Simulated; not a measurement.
**Sr7CdTi8O23 (charge −1): single-point calculation (part 1 of 2)**

Sr7CdTi8O23 (defect cell, 39 atoms in the cell, total charge −1), computed with DFT, r2SCAN, PAW, plane waves.

Figures and captions count atoms from 1; the log counts them from 0 in places.

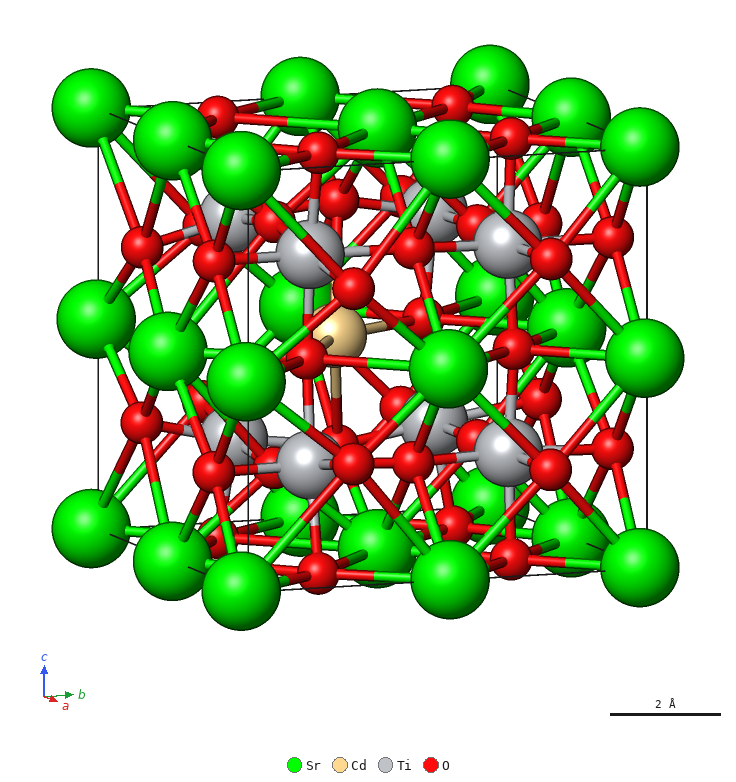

Figure 1. The structure as given in the input (ball-and-stick view of the cell of the calculation, seen slightly off an axis). An atom can appear more than once, as a periodic image.

### The input
```yaml
crystal:
  lattice:
    - [7.782821, 0.000000, 0.000000]
    - [0.000000, 7.782821, 0.000000]
    - [0.000000, 0.000000, 7.782821]
  atoms:
    - { symbol: Sr, position: [0.985873, 0.987385, 0.000901] }
    - { symbol: Sr, position: [0.994800, 0.996223, 0.499656] }
    - { symbol: Sr, position: [0.994195, 0.508221, 0.000240] }
    - { symbol: Sr, position: [0.982567, 0.508479, 0.499768] }
    - { symbol: Sr, position: [0.507195, 0.995248, 0.000009] }
    - { symbol: Sr, position: [0.507079, 0.983836, 0.499793] }
    - { symbol: Sr, position: [0.507559, 0.508954, 0.001568] }
    - { symbol: Cd, position: [0.427418, 0.431608, 0.500767], spin: 0.333 }
    - { symbol: Ti, position: [0.244830, 0.246448, 0.237760], spin: 0.333 }
    - { symbol: Ti, position: [0.244694, 0.246297, 0.763285], spin: 0.333 }
    - { symbol: Ti, position: [0.250752, 0.746202, 0.250113] }
    - { symbol: Ti, position: [0.249646, 0.745893, 0.751005] }
    - { symbol: Ti, position: [0.744272, 0.252134, 0.250251] }
    - { symbol: Ti, position: [0.744068, 0.250998, 0.750866] }
    - { symbol: Ti, position: [0.746441, 0.747795, 0.252415] }
    - { symbol: Ti, position: [0.745249, 0.746482, 0.747572] }
    - { symbol: O, position: [0.215886, 0.218199, 0.000555] }
    - { symbol: O, position: [0.251599, 0.794083, 0.999559] }
    - { symbol: O, position: [0.252589, 0.720744, 0.499789] }
    - { symbol: O, position: [0.792960, 0.253406, 0.999482] }
    - { symbol: O, position: [0.719170, 0.252493, 0.499722] }
    - { symbol: O, position: [0.752159, 0.752472, 0.999390] }
    - { symbol: O, position: [0.756639, 0.758160, 0.499774] }
    - { symbol: O, position: [0.011032, 0.258874, 0.291357] }
    - { symbol: O, position: [0.011516, 0.259755, 0.708674] }
    - { symbol: O, position: [0.003933, 0.756800, 0.249055] }
    - { symbol: O, position: [0.004386, 0.758035, 0.750271] }
    - { symbol: O, position: [0.504962, 0.250425, 0.207867] }
    - { symbol: O, position: [0.505267, 0.251672, 0.792771] }
    - { symbol: O, position: [0.502605, 0.761390, 0.243877] }
    - { symbol: O, position: [0.502972, 0.761453, 0.754736] }
    - { symbol: O, position: [0.256915, 0.012325, 0.291294] }
    - { symbol: O, position: [0.258329, 0.012843, 0.708859] }
    - { symbol: O, position: [0.250256, 0.506179, 0.208521] }
    - { symbol: O, position: [0.250980, 0.506474, 0.792163] }
    - { symbol: O, position: [0.756390, 0.005016, 0.248413] }
    - { symbol: O, position: [0.757124, 0.005463, 0.750831] }
    - { symbol: O, position: [0.759132, 0.503743, 0.244694] }
    - { symbol: O, position: [0.759633, 0.504105, 0.753779] }
  symmetry: { detect: false }
kpoints:
  mp_grid: { grid: [1, 1, 1], shift: [0.25, 0.25, 0.25] }
hamiltonian:
  xc: r2scan
total_charge: -1
magnetization:
  spin_polarized: true
scf:
  occupations: { method: fermi_dirac, width: 0.01 }
output:
  forces: true
  eigenvalues: true
  populations: true
  charged_corrections: { epsilon: 300 }
  eigenstates: { kpoints: [[0.25, 0.25, 0.25]], e_range: [-6.0, 6.0], localisation: true }
  write_density: true
  write_potential: true
  elf: true
  volumetric_format: npy
```

Command:
```bash
dft run in.yaml --threads 4 --pin off --max-ram 61750MiB --runs-dir r --events-out ev --progress --plain
```

### The program's output
```
Pseudopotentials: kind: paw
Functional definition: r2SCAN
  parameter k0 = 0.174
  parameter k1 = 0.065
  parameter a1 = 4.9479
  exchange = r2scan_x(k0 = k0, k1 = k1, a1 = a1)
  correlation = r2scan_c
Crystal: 39 atoms, lattice volume = 471.423 Å³
Basis set: ecut = 500 eV, 11981 PW (Γ), exchange–correlation on 240×240×240 points (64 copies of the dense FFT grid, shifted against one another)
Bands: 202, of which v1, the nominal top of the filled ones, is band 163 counted from 1 (162 counted from 0)
Symmetry: 1 space group operations
k-points: 1
Non-local potential: Sr, projectors of the file, l = 0: 3, l = 1: 2, l = 2: 2
Non-local potential: Cd, projectors of the file, l = 0: 3, l = 1: 2, l = 2: 2, l = 3: 1
Non-local potential: Ti, projectors of the file, l = 0: 3, l = 1: 2, l = 2: 3, l = 3: 1
Non-local potential: O, projectors of the file, l = 0: 2, l = 1: 2, l = 2: 1
PAW form: soft (Blöchl's): semilocal exchange-correlation on the pseudo side does not see the compensation charge
PAW frozen core: Sr, regenerated for the run's functional (the file was generated under x = pbe(κ = 0.804, μ = 0.2195149727645171), c = pbe(β = 0.06672455060314922))
PAW frozen core: Cd, regenerated for the run's functional (the file was generated under x = pbe(κ = 0.804, μ = 0.2195149727645171), c = pbe(β = 0.06672455060314922))
PAW frozen core: Ti, regenerated for the run's functional (the file was generated under x = pbe(κ = 0.804, μ = 0.2195149727645171), c = pbe(β = 0.06672455060314922))
PAW frozen core: O, regenerated for the run's functional (the file was generated under x = pbe(κ = 0.804, μ = 0.2195149727645171), c = pbe(β = 0.06672455060314922))
PAW one-centre angular grid: Sr, 302 points (default); XC on 160 Gauss nodes
PAW one-centre angular grid: Cd, 590 points (default); XC on 160 Gauss nodes
PAW one-centre angular grid: Ti, 590 points (default); XC on 160 Gauss nodes
PAW one-centre angular grid: O, 302 points (default); XC on 160 Gauss nodes
Initial density: superposition of atomic densities (chi_scale 0.1, normalization cell, long waves kept (reshape's long-wave potential 0.20 eV rms))
Starting moments: Σ|m| = 0.999 μB on 3 of 39 sites
Initial wavefunctions: pseudopotential atomic-orbital guess
Functional: x = r2scan, c = r2scan; τ floored in thin density (d = 2e-4 eV/Å³)
SCF iter   1: F=—  HF=-66322.771525 eV  |F-HF|=—  |Δ(HF+E_count)|=         —  Δρ=3.31e-2 (↑2.89e-2 ↓3.31e-2)  dr2=2.07e1  dr2_τ=6.28e-1  dr2_m=1.26e-1  M=1.000 μB ∫|m|=1.066 μB  β_m=1.00  ethr=3.10e-3  ⟨swp⟩=6.0  Hψ=1627  notcnv=0  defer=24
Mixer restart at iter 1: flushing history
preconditioner: auto → Resta (q_TF=auto, 2.564 Å⁻¹)  ε∞=4.7  [insulator: Δε(μ)=0.034 eV  Ē_g=13.680 eV  σ=0.010 eV  W_gap=0.69  n_scr=146 (ndim 8)  ℏωp=26.4 eV  f_vac=0.000  D(μ)=26.42/eV (n_scr^D=250)  ε∞_Penn≈4.7]
spin=Collinear: Resta preconditioning applied to the charge; magnetization (m = ρ↑ − ρ↓) channel mixes plain (no charge-response kernel on spin).
SCF iter   2: F=—  HF=-66322.556294 eV  |F-HF|=—  |Δ(HF+E_count)|=   2.15e-1  Δρ=2.07e-2 (↑2.04e-2 ↓2.07e-2)  dr2=8.12e0  dr2_τ=8.78e-2  dr2_m=1.21e-2  M=1.000 μB ∫|m|=1.186 μB  β_m=1.00  ethr=3.10e-3  ⟨swp⟩=3.0  Hψ=650  notcnv=0  defer=62  κ⁻¹=1.0e0(r=1)
SCF iter   3: F=—  HF=-66322.065451 eV  |F-HF|=—  |Δ(HF+E_count)|=   4.91e-1  Δρ=1.15e-2 (↑1.15e-2 ↓1.11e-2)  dr2=2.03e0  dr2_τ=2.93e-2  dr2_m=1.06e-2  M=1.000 μB ∫|m|=1.331 μB  β_m=1.00  ethr=2.50e-3  ⟨swp⟩=3.0  Hψ=581  notcnv=0  defer=62  κ⁻¹=8.7e-2(r=2)
SCF iter   4: F=—  HF=-66322.117131 eV  |F-HF|=—  |Δ(HF+E_count)|=   5.17e-2  Δρ=5.70e-3 (↑5.65e-3 ↓5.70e-3)  dr2=5.84e-1  dr2_τ=7.81e-3  dr2_m=2.25e-3  M=1.000 μB ∫|m|=1.333 μB  β_m=1.00  ethr=6.23e-4  ⟨swp⟩=3.0  Hψ=646  notcnv=0  defer=58  κ⁻¹=4.4e-2(r=3)
SCF iter   5: F=—  HF=-66322.192005 eV  |F-HF|=—  |Δ(HF+E_count)|=   7.49e-2  Δρ=3.14e-3 (↑3.14e-3 ↓2.89e-3)  dr2=1.45e-1  dr2_τ=2.12e-3  dr2_m=2.68e-3  M=1.000 μB ∫|m|=1.317 μB  β_m=1.00  ethr=1.80e-4  ⟨swp⟩=3.0  Hψ=625  notcnv=0  defer=58  κ⁻¹=5.3e-3(r=4)
SCF iter   6: F=—  HF=-66322.203908 eV  |F-HF|=—  |Δ(HF+E_count)|=         —  Δρ=1.50e-3 (↑1.50e-3 ↓1.46e-3)  dr2=4.07e-2  dr2_τ=5.23e-4  dr2_m=2.00e-4  M=1.000 μB ∫|m|=1.298 μB  β_m=1.00  ethr=4.47e-5  ⟨swp⟩=4.5  Hψ=731  notcnv=0  defer=58
Mixer restart at iter 6: flushing history
SCF iter   7: F=—  HF=-66322.205216 eV  |F-HF|=—  |Δ(HF+E_count)|=   1.31e-3  Δρ=1.10e-3 (↑1.08e-3 ↓1.10e-3)  dr2=1.92e-2  dr2_τ=2.93e-4  dr2_m=2.14e-4  M=1.000 μB ∫|m|=1.299 μB  β_m=1.00  ethr=1.25e-5  ⟨swp⟩=2.5  Hψ=456  notcnv=0  defer=60  κ⁻¹=1.0e0(r=1)
SCF iter   8: F=—  HF=-66322.207897 eV  |F-HF|=—  |Δ(HF+E_count)|=   2.68e-3  Δρ=8.07e-4 (↑8.07e-4 ↓6.50e-4)  dr2=9.94e-3  dr2_τ=1.20e-4  dr2_m=2.54e-4  M=1.000 μB ∫|m|=1.292 μB  β_m=1.00  ethr=5.92e-6  ⟨swp⟩=2.5  Hψ=425  notcnv=0  defer=60  κ⁻¹=4.3e-2(r=2)
SCF iter   9: F=—  HF=-66322.208709 eV  |F-HF|=—  |Δ(HF+E_count)|=   8.12e-4  Δρ=4.57e-4 (↑4.51e-4 ↓4.57e-4)  dr2=3.70e-3  dr2_τ=5.13e-5  dr2_m=7.77e-5  M=1.000 μB ∫|m|=1.287 μB  β_m=1.00  ethr=3.06e-6  ⟨swp⟩=3.0  Hψ=731  notcnv=0  defer=60  κ⁻¹=1.7e-2(r=3)
SCF iter  10: F=—  HF=-66322.209638 eV  |F-HF|=—  |Δ(HF+E_count)|=   9.29e-4  Δρ=2.82e-4 (↑2.82e-4 ↓1.68e-4)  dr2=7.36e-4  dr2_τ=1.27e-5  dr2_m=1.14e-4  M=1.000 μB ∫|m|=1.289 μB  β_m=1.00  ethr=1.14e-6  ⟨swp⟩=3.0  Hψ=746  notcnv=0  defer=60  κ⁻¹=7.1e-3(r=4)
SCF iter  11: F=—  HF=-66322.209808 eV  |F-HF|=—  |Δ(HF+E_count)|=   1.70e-4  Δρ=1.01e-4 (↑1.01e-4 ↓8.98e-5)  dr2=1.53e-4  dr2_τ=2.16e-6  dr2_m=4.69e-6  M=1.000 μB ∫|m|=1.292 μB  β_m=1.00  ethr=2.27e-7  ⟨swp⟩=2.0  Hψ=731  notcnv=0  defer=60  κ⁻¹=3.1e-3(r=5)
SCF iter  12: F=—  HF=-66322.209805 eV  |F-HF|=—  |Δ(HF+E_count)|=   3.00e-6  Δρ=6.12e-5 (↑6.12e-5 ↓5.66e-5)  dr2=5.75e-5  dr2_τ=8.06e-7  dr2_m=2.20e-6  M=1.000 μB ∫|m|=1.292 μB  β_m=1.00  ethr=4.70e-8  ⟨swp⟩=2.0  Hψ=658  notcnv=0  defer=60  κ⁻¹=9.3e-4(r=6)
SCF iter  13: F=—  HF=-66322.209813 eV  |F-HF|=—  |Δ(HF+E_count)|=   7.93e-6  Δρ=3.47e-5 (↑3.47e-5 ↓2.69e-5)  dr2=1.36e-5  dr2_τ=2.46e-7  dr2_m=9.46e-7  M=1.000 μB ∫|m|=1.292 μB  β_m=1.00  ethr=1.77e-8  ⟨swp⟩=2.0  Hψ=670  notcnv=0  defer=60  κ⁻¹=1.6e-4(r=7)
SCF iter  14: F=—  HF=-66322.209815 eV  |F-HF|=—  |Δ(HF+E_count)|=   2.43e-6  Δρ=1.50e-5 (↑1.50e-5 ↓1.50e-5)  dr2=3.57e-6  dr2_τ=6.37e-8  dr2_m=3.92e-8  M=1.000 μB ∫|m|=1.292 μB  β_m=1.00  ethr=4.19e-9  ⟨swp⟩=2.0  Hψ=620  notcnv=0  defer=60  κ⁻¹=6.9e-5(r=8)
SCF iter  15: F=—  HF=-66322.209816 eV  |F-HF|=—  |Δ(HF+E_count)|=   8.54e-7  Δρ=9.12e-6 (↑9.12e-6 ↓8.15e-6)  dr2=1.22e-6  dr2_τ=2.02e-8  dr2_m=3.11e-8  M=1.000 μB ∫|m|=1.292 μB  β_m=1.00  ethr=1.10e-9  ⟨swp⟩=2.0  Hψ=660  notcnv=0  defer=60  κ⁻¹=3.7e-5(r=8)
SCF iter  16: F=—  HF=-66322.209816 eV  |F-HF|=—  |Δ(HF+E_count)|=   4.10e-7  Δρ=5.24e-6 (↑5.24e-6 ↓3.50e-6)  dr2=4.17e-7  dr2_τ=5.47e-9  dr2_m=2.11e-8  M=1.000 μB ∫|m|=1.292 μB  β_m=1.00  ethr=3.74e-10  ⟨swp⟩=2.0  Hψ=611  notcnv=0  defer=60  κ⁻¹=5.4e-5(r=8)
SCF iter  17: F=—  HF=-66322.209816 eV  |F-HF|=—  |Δ(HF+E_count)|=   7.16e-8  Δρ=2.43e-6 (↑2.43e-6 ↓2.14e-6)  dr2=9.26e-8  dr2_τ=1.42e-9  dr2_m=2.04e-9  M=1.000 μB ∫|m|=1.292 μB  β_m=1.00  ethr=1.28e-10  ⟨swp⟩=2.0  Hψ=707  notcnv=0  defer=60  κ⁻¹=1.4e-5(r=8)
SCF iter  18: F=—  HF=-66322.209816 eV  |F-HF|=—  |Δ(HF+E_count)|=   7.92e-9  Δρ=2.40e-6 (↑2.40e-6 ↓1.41e-6)  dr2=7.38e-8  dr2_τ=9.43e-10  dr2_m=2.08e-9  M=1.000 μB ∫|m|=1.292 μB  β_m=1.00  ethr=2.85e-11  ⟨swp⟩=18.5  Hψ=3407  notcnv=0  κ⁻¹=2.3e-5(r=8)
SCF iter  19: F=—  HF=-66322.209816 eV  |F-HF|=—  |Δ(HF+E_count)|=   7.97e-9  Δρ=2.71e-6 (↑2.71e-6 ↓7.34e-7)  dr2=8.70e-8  dr2_τ=8.30e-10  dr2_m=5.66e-9  M=1.000 μB ∫|m|=1.292 μB  β_m=1.00  ethr=2.27e-11  ⟨swp⟩=7.0  Hψ=2118  notcnv=0  κ⁻¹=2.6e-5(r=8)
SCF iter  20: F=—  HF=-66322.209816 eV  |F-HF|=—  |Δ(HF+E_count)|=   1.80e-9  Δρ=1.06e-6 (↑1.06e-6 ↓2.89e-7)  dr2=1.38e-8  dr2_τ=1.21e-10  dr2_m=9.80e-10  M=1.000 μB ∫|m|=1.292 μB  β_m=1.00  ethr=2.27e-11  ⟨swp⟩=7.0  Hψ=2097  notcnv=0  κ⁻¹=8.8e-6(r=8)
SCF iter  21: F=-66322.209816 eV  HF=-66322.209816 eV  |F-HF|=1.60e-10  |Δ(HF+E_count)|=  2.33e-10  Δρ=2.00e-7 (↑2.00e-7 ↓1.42e-7)  dr2=4.61e-10  dr2_τ=8.20e-12  dr2_m=1.80e-11  M=1.000 μB ∫|m|=1.292 μB  ethr=4.25e-12  ⟨swp⟩=7.5  Hψ=2028  notcnv=0
SCF 1 converged in 21 iterations: F = -66322.209816 eV  dr2 = 4.61e-10
  greatest PAW one-centre occupation: 1.001 electrons in one spin orbital (limit 2), on the Cd atom at site 7 (counted from 0), in its partial waves of l = 1
```

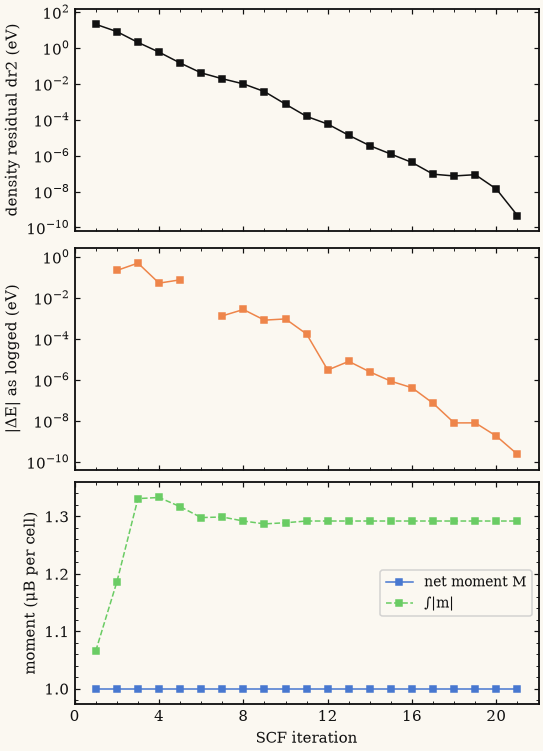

Figure 2. Convergence of the self-consistent field: density residual dr2, size of the energy change and magnetic moment against the SCF iteration. The residual falls almost steadily, with no more than small rises. The net moment stays at 1.0 μB per cell.

```
this state was not tested for a lower state beside it, because the mixer in use, unlike msr1, does not test its closes by its own steps (another_mixer; see scf.mixing.algorithm and scf.lower_state_search)
NSCF: frozen V_eff on 1 k-points
SCF converged after 21 iterations
Magnetization: 1.0000 μB (163.0000 up, 162.0000 down)
Absolute magnetization: 1.2871 μB (∫|ρ↑−ρ↓|, with the PAW one-centre terms)
Spin contamination: 0.0057 ħ² per cell (⟨S²⟩ above its minimum at these occupations)
Per-site moments (μB) at R_I (Å): [(0.0011840240698264308, 1.0461279718467407), (0.0006690636218765207, 1.0762227476381885), (0.000959778483626984, 1.0424049724105062), (0.0009722061846207375, 1.0469266242947903), (0.0009292677521705886, 1.0442330024212774), (0.0009934566900594505, 1.0473359455592632), (0.0008142282987742817, 1.0601273912588587), (-0.0010513181068609778, 1.084748192699346), (0.095
Free energy (F): -66322.209816 eV
Harris-Foulkes:  -66322.209816 eV  (|F-HF|=1.60e-10)
Internal energy: -66322.209762 eV  (E = F + TS)
E sigma→0 (E₀):  -66322.209789 eV
Entropy (-TS):   -0.000054 eV (-0.001 meV/atom)
Fermi energy:    12.548452 eV
```
